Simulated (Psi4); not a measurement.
# CH2S− (SMILES [CH2][S-]) at UHF/aug-cc-pVTZ (density fitting)

What is the energy change on altering one bond length of CH2S− at UHF/aug-cc-pVTZ (density fitting)? 

Program for the calculation: Psi4 1.11.

4 further runs of the same task are left out: 2 that didn't finish, 2 set aside as unsound or not needed.

### Step 1. Starting point

CH2S−: 4 atoms, total charge -1, spin state doublet. As SMILES, `[CH2][S-]`. The shape is that of a GFN2-xTB optimisation.

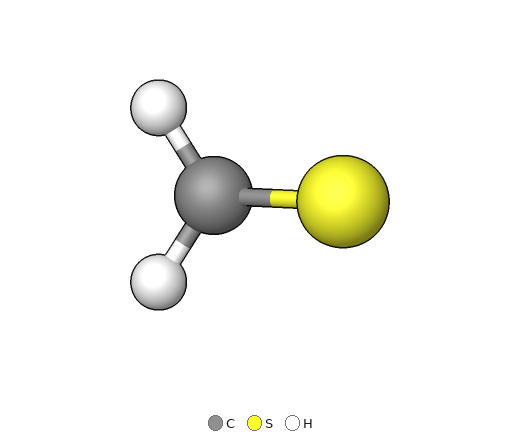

The structure, seen from a chosen angle (carbon grey, sulfur yellow, hydrogen white).

### Step 2. The polarisability at UHF/aug-cc-pVTZ (density fitting)

Contents of job.in:

```
memory 1.6 GB

molecule system {
  -1 2
  C
  S 1 R2
  H 1 R3 2 A3
  H 1 R4 3 A4 2 D4

  R2 = 1.701408
  R3 = 1.088443
  A3 = 117.68665
  R4 = 1.088418
  A4 = 115.3053
  D4 = -145.95484
  symmetry c1
}

set reference uhf
set scf_type df

energy_value = properties('scf/aug-cc-pVTZ', properties=['dipole_polarizabilities'])
```

Started as:

```
psi4 -n 1 job.in job.out
```

job.out:

```text
[...]
  Running in c1 symmetry.
[...]
  Nuclear repulsion =   43.011189508693114
[...]
  Multiplicity = 2
[...]
  Nalpha       = 13
  Nbeta        = 12
[...]
    Number of basis functions: 142
[...]
   @DF-UHF iter   1:  -436.45756699653896   -6.12730e-01   2.67633e-03 ADIIS/DIIS
[...]
   @DF-UHF iter  11:  -436.56083614406947   -1.02818e-07   4.35778e-07 DIIS
[...]
   @S^2 Observed:                7.785643129E-01
[...]
    Orbital Energies [Eh]
    ---------------------
    Alpha Occupied:
       1A    -91.678157     2A    -11.038166     3A     -8.679469
       4A     -6.364007     5A     -6.359488     6A     -6.358881
       7A     -0.795045     8A     -0.576502     9A     -0.382801
      10A     -0.276266    11A     -0.230693    12A     -0.096529
      13A     -0.059304
    Alpha Virtual:
      14A      0.142786    15A      0.147581    16A      0.186855
      17A      0.230772    18A      0.237421    19A      0.252786
      20A      0.259964    21A      0.281550    22A      0.285888
      23A      0.373865    24A      0.381418    25A      0.388421
[...]
  @DF-UHF Final Energy:  -436.56083614406947
   => Energetics <=
    Nuclear Repulsion Energy =             43.0111895086931142
    One-Electron Energy =                -693.6937512953479654
    Two-Electron Energy =                 214.1217256425854316
    Total Energy =                       -436.5608361440694694
  UHF NO Occupations:
  HONO-2 :   11  A 1.9977820
  HONO-1 :   12  A 1.9899993
[...]
 Multipole Moments:
 ------------------------------------------------------------------------------------
     Multipole            Electronic (a.u.)      Nuclear  (a.u.)        Total (a.u.)
 ------------------------------------------------------------------------------------
 L = 1.  Multiply by 2.5417464519 to convert [e a0] to [Debye]
 Dipole X            :         -0.3078489            0.4934753            0.1856264
 Dipole Y            :         -0.0967154            0.1549963            0.0582808
 Dipole Z            :          2.5092928           -3.1102591           -0.6009662
 Magnitude           :                                                    0.6316757
[...]
```

Run time: 13 s. Hardware: 1 thread of AMD EPYC 7B13 (Zen 3), shared host; peak memory 0.34 GiB.

### Step 3. The distorted shape at the same level

Contents of ch2s.xyz:

```xyz
4
CH2S
C     -0.997729    -0.277582     1.227462
S     -1.469769     1.171418     1.984012
H     -1.754679    -1.048212     1.093802
H      0.866540    -0.123310    -0.748530
```

Contents of job.py:

```python
import psi4

psi4.set_memory('1600 MB')
psi4.set_num_threads(1)
psi4.set_output_file('ch2s.out', False)

with open('ch2s.xyz') as f:
    atoms = ''.join(f.readlines()[2:])
molecule = psi4.geometry('-1 2\n' + atoms + 'symmetry c1')

psi4.set_options({
    'reference': 'uhf',
    'scf_type': 'df',
})

energy_value, wavefunction = psi4.properties('scf/aug-cc-pVTZ', properties=['dipole_polarizabilities'], return_wfn=True)
print(f'total energy {energy_value:.8f} hartree = {energy_value * 27.211386:.5f} eV')
```

Started as:

```
python job.py
```

ch2s.out:

```text
[...]
  Running in c1 symmetry.
[...]
  Nuclear repulsion =   39.832141024674563
[...]
  Multiplicity = 2
[...]
  Nalpha       = 13
  Nbeta        = 12
[...]
    Number of basis functions: 142
[...]
   @DF-UHF iter   1:  -436.24977687643286   -7.55315e-01   2.63142e-03 DIIS/ADIIS
[...]
   @DF-UHF iter  18:  -436.43796673028265   -1.19554e-07   6.95228e-07 DIIS
[...]
   @S^2 Observed:                1.343868329E+00
[...]
    Orbital Energies [Eh]
    ---------------------
    Alpha Occupied:
       1A    -91.706206     2A    -11.060735     3A     -8.707027
       4A     -6.390977     5A     -6.387525     6A     -6.383849
       7A     -0.773313     8A     -0.535863     9A     -0.323474
      10A     -0.303992    11A     -0.224699    12A     -0.144175
      13A     -0.083395
    Alpha Virtual:
      14A      0.146855    15A      0.159044    16A      0.182408
      17A      0.229515    18A      0.235938    19A      0.243743
      20A      0.251968    21A      0.274613    22A      0.299239
      23A      0.323729    24A      0.367914    25A      0.373339
[...]
  @DF-UHF Final Energy:  -436.43796673028265
   => Energetics <=
    Nuclear Repulsion Energy =             39.8321410246745629
    One-Electron Energy =                -686.8392919262844316
    Two-Electron Energy =                 210.5691841713271799
    Total Energy =                       -436.4379667302827102
  UHF NO Occupations:
  HONO-2 :   11  A 1.9944085
  HONO-1 :   12  A 1.6550926
[...]
 Multipole Moments:
 ------------------------------------------------------------------------------------
     Multipole            Electronic (a.u.)      Nuclear  (a.u.)        Total (a.u.)
 ------------------------------------------------------------------------------------
 L = 1.  Multiply by 2.5417464519 to convert [e a0] to [Debye]
 Dipole X            :         -2.1657990            1.6034530           -0.5623460
 Dipole Y            :          2.3691641           -2.4292741           -0.0601099
 Dipole Z            :          3.1321866           -2.8699195            0.2622671
 Magnitude           :                                                    0.6234021
[...]
```

The script printed:

```text
total energy -436.43796673 hartree = -11876.08198 eV
```

It took 23 s on 1 thread of AMD EPYC 7B13 (Zen 3), shared host; peak memory 0.33 GiB.

### Step 4. Summary of results

At UHF/aug-cc-pVTZ (density fitting):

| quantity | value |
| --- | --- |
| first shape: total energy | -436.56084 Eh |
| first shape: HOMO energy (highest over α and β) | -1.61 eV |
| first shape: LUMO energy (lowest over α and β) | 3.89 eV |
| first shape: ⟨S²⟩ | 0.779 |
| first shape: mean static polarisability | 57.3 bohr³ |
| distorted shape: total energy | -436.43797 Eh |
| distorted shape: HOMO energy (highest over α and β) | -2.11 eV |
| distorted shape: LUMO energy (lowest over α and β) | 3.87 eV |
| distorted shape: ⟨S²⟩ | 1.344 |
| distorted shape: mean static polarisability | 71.1 bohr³ |
| energy change with the C1–H4 bond stretched from 1.088 to 2.721 Å | 3.343 eV |

In words: With the C1–H4 bond stretched from 1.088 to 2.721 Å the energy rises by 3.34 eV (323 kJ/mol). The first shape isn't relaxed at this level, so the change isn't measured from a minimum. ⟨S²⟩ (distorted shape) is 1.34 where a pure doublet has 0.75: the reference is spin-contaminated.
